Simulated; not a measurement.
Consider C₂H₅B₃ (charge +1, doublet).

The calculation's input:

```
crystal:
  periodic: [false, false, false]
  atoms:
    - {symbol: B, position_ang: [0.218452, 0.644976, 0.889474]}
    - {symbol: B, position_ang: [0.670898, -0.832393, -0.117913]}
    - {symbol: C, position_ang: [0.644703, 0.697159, -0.628392]}
    - {symbol: C, position_ang: [-0.730151, -0.591121, 0.643433]}
    - {symbol: B, position_ang: [-0.792781, 0.067590, -0.788536]}
    - {symbol: H, position_ang: [0.400976, 1.367724, 1.818871]}
    - {symbol: H, position_ang: [1.413286, -1.753474, -0.248403]}
    - {symbol: H, position_ang: [1.262765, 1.365351, -1.230790]}
    - {symbol: H, position_ang: [-1.430000, -1.157857, 1.260188]}
    - {symbol: H, position_ang: [-1.658142, 0.192044, -1.597931]}
basis:
  gaussian: {orbitals: def2-TZVP, initial_orbitals: start.molden}
total_charge: 1
magnetization: {spin_polarized: true, initial_magnetization: 1}
hamiltonian: {xc: pbe0, dispersion: d4}
scf: {omitted_lower_state_checks: [starts]}
output: {orbitals: {seedname: orbitals}}
```

Run with:

```sh
dft run in.yaml --threads 2 --pin off --events-out ev --progress --plain --max-ram 4352MiB
```

Geometry: PBE0-D4/def2-SVP.

Method: UKS PBE0-D4/def2-TZVP.

**What will maps of the electron density, electron localisation function and spin density show?**

C–H (1.09 Å): ρ is about 2.1 e/Å³ halfway; the ELF climbs to about 1 towards the hydrogen, as it does in any bond to H: a covalent bond by its length.
B–H (1.19 Å): ρ is about 1.4 e/Å³ halfway; the ELF climbs to about 1 towards the hydrogen (an ordinary covalent bond to hydrogen).
The unpaired spin (1 electron) lies mostly on C4 (about 0.3), C3 (about 0.3) and B2 (about 0.2), in electrons by Hirshfeld's partition.

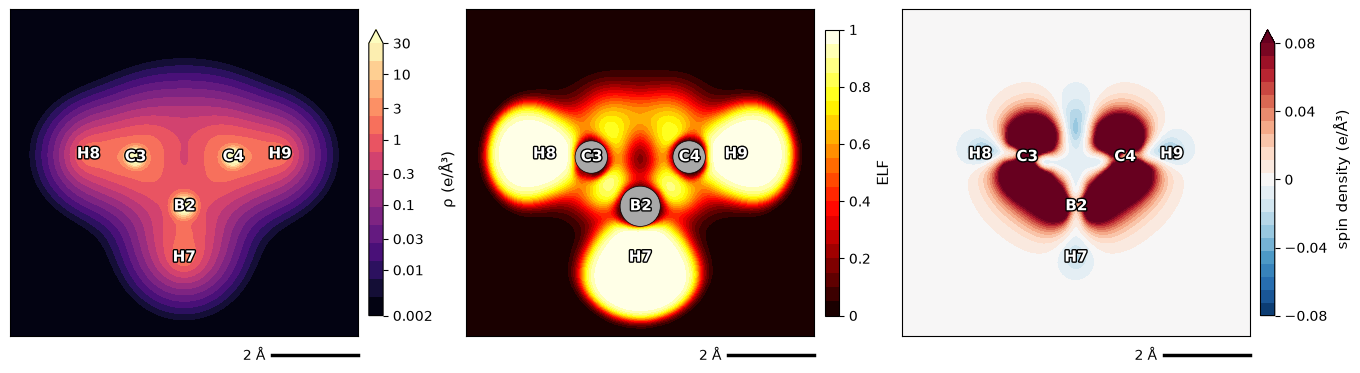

Computed electron density, electron localisation function and spin density on the plane of atoms B2, C4 and H9, in this order. Grey discs cover the atomic cores in the ELF map. 

The PBE0-D4/def2-TZVP single point behind this (10 atoms in its input) took 9 s of wall time on 2 threads of Arm Neoverse N1. The host was shared with other jobs. The program was a development build.
